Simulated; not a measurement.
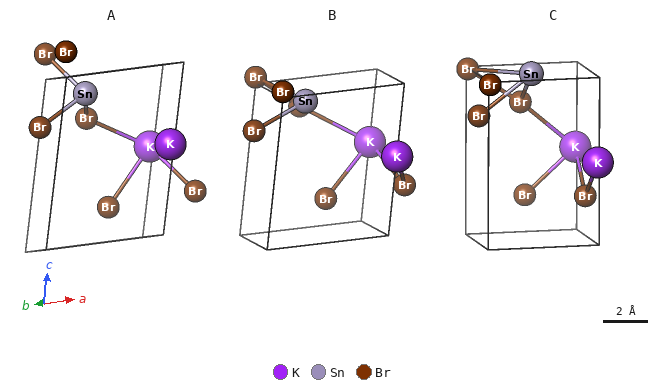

3 geometries from one relaxation of a crystal of KSnBr$_{5}$ (built on the SiSnPd5-123 type type), in shuffled order. Style: ball-and-stick. Shown: the cell of the calculation, slightly off an axis.

Case: shaken.

Theory: DFT, PBEsol, plane waves, PAW. (plane-wave cutoff 420 eV; k-point mesh 4 × 4 × 2; occupations fermi dirac; smearing width 0.05 eV; no spin polarisation; cell and atoms relaxed; force threshold 0.01 eV/Å; at most 120 steps)

Put them in the order of the run, from the start to the converged end.

C, B, A. They are steps 0, 16, 50, at +275 meV per atom, +35.2 meV per atom relative to the last. The energy falls by 275 meV per atom in 46 accepted moves (50 points after the start). The largest force component goes from 0.33 to 0.0084 eV/Å. The pressure goes from −0.80 to −0.01 GPa. The line search rejected the trial steps at points 28, 45 of the run, counted from 0. The SCF was repeated twice at an unchanged geometry on a basis and grid sized afresh for the cell, which shifted the energy by 2.0 meV per atom at most. The largest move relative to the cell is that of the Sn atom, 1.91 Å along [−2 2 −1]. By element the largest moves are Sn 1.91 Å, Br 1.88 Å, K 0.50 Å. The drawn cell changes as follows: a 5.262 → 5.615 Å (+6.7 %), b 5.344 → 5.721 Å (+7.1 %), c 7.887 → 8.448 Å (+7.1 %), α 91.0° → 108.8°, β 89.1° → 80.3°, γ 89.8° → 87.9°; the volume changes by +13.7 %. Among the contacts that change: Br–Sn 3.306 → 7.041 Å, Br–Sn 3.357 → 6.923 Å, Br–Br 3.322 → 5.294 Å, Br–Br 3.253 → 5.117 Å. Near contacts open, among them: Br–K (3.38 → 4.80 Å). Among the angles between lasting bonds that change: Br–K–Br 178.0° → 143.1°, Br–K–Br 109.6° → 135.9°, Br–K–Br 111.6° → 87.6°. The space group stays P1 (No. 1).

The PBEsol relaxation behind this (7 atoms in its input) needed 2.3 min (wall time) on 4 threads of Arm Neoverse V2, with a peak memory of 0.57 GiB. The command was `dft run input.yaml --threads 4 --pin off --max-ram 4608MiB --backend cpu --events-out ev --progress --plain --runs-dir out`. The host was shared, and the program was a development build.
